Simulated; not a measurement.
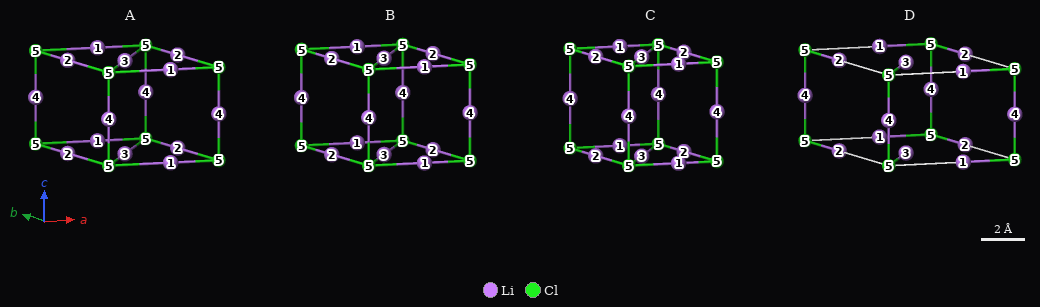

4 geometries from one relaxation of crystalline Li$_{4}$Cl (a generated structure, set up in P-62m) (coarse preliminary run), in shuffled order. Style: ball-and-stick. Shown: the cell of the calculation, from a free direction.

Level of theory: DFT PBE, scalar-relativistic, plane waves, PAW. (plane-wave cutoff 420 eV; k-point mesh 6 × 6 × 4; occupations gaussian; smearing width 0.1 eV; no spin polarisation; cell and atoms relaxed; force threshold 0.04 eV/Å; at most 70 steps)

> Order the frames from highest to lowest energy.

C, B, A, D. They are steps 0, 3, 5, 12, at +933 meV per atom, +253 meV per atom, +93.5 meV per atom relative to the last. The largest moves relative to the cell, 0.16 Å, are those of Li1, Li2 and Li3. Li1 goes along +a. Cl stays in place. The drawn cell changes as follows: a = b 4.207 → 6.007 Å (+42.8 %), c 4.811 → 4.392 Å (−8.7 %); the volume changes by +86.1 %. Some distances before and after: Li1–Cl5 2.371 → 3.551 Å, Li1–Li2 2.154 → 3.149 Å, Li1–Cl5 (another image) 1.836 → 2.456 Å, Li4–Cl5 2.406 → 2.196 Å. Bonds break: Li1–Cl5 (2.37 → 3.55 Å), Li2–Cl5 (2.37 → 3.55 Å), Li3–Cl5 (2.37 → 3.55 Å). The space group stays P-62m (No. 189). Over 10 accepted moves (12 points after the start) the energy falls by 933 meV per atom. The largest force component goes from 2.9 to 0.018 eV/Å. The pressure goes from 24.94 to −0.02 GPa. The SCF was repeated twice at an unchanged geometry on a basis and grid sized afresh for the cell, which shifted the energy by 27.5 meV per atom at most.

Time and hardware: the PBE cell relaxation behind this (5 atoms in its input) took 21 s on one thread of AMD EPYC 9R14 (Zen 4), with a peak memory of 0.43 GiB. Launch command: `dft run input.yaml --threads 1 --pin off --max-ram 2048MiB --backend cpu --events-out ev --progress --plain --runs-dir out`. The host was shared, and the program was a development build.
